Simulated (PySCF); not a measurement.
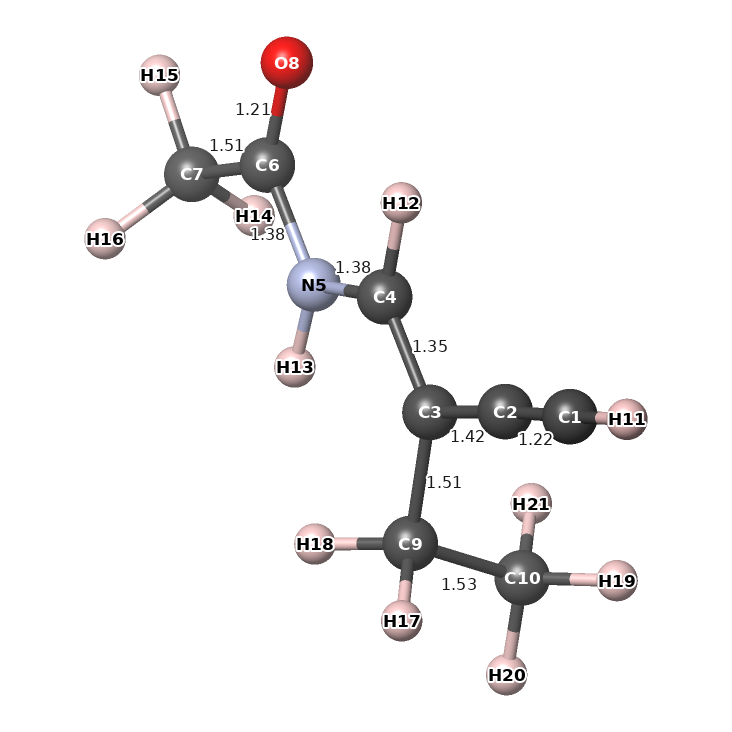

Bond lengths are marked in Å; every bond is drawn as one stick. The geometry was computed by an optimisation with PBE0-D3(BJ)/def2-SVP. No frequency run is at hand to confirm it as a minimum.

Question: Assign a bond order to each marked bond.

Answer: C1–C2 triple; C2–C3 single; C3–C4 double; C3–C9 single; C4–N5 single; N5–C6 single; C6–C7 single; C6–O8 double; C9–C10 single.

Question: Write the SMILES.

Answer: C#C/C(=C/NC(C)=O)CC

The PBE0-D3(BJ)/def2-SVP geometry optimisation behind this (21 atoms in its input) took 2.2 min (wall time) on one thread (processor not recorded).
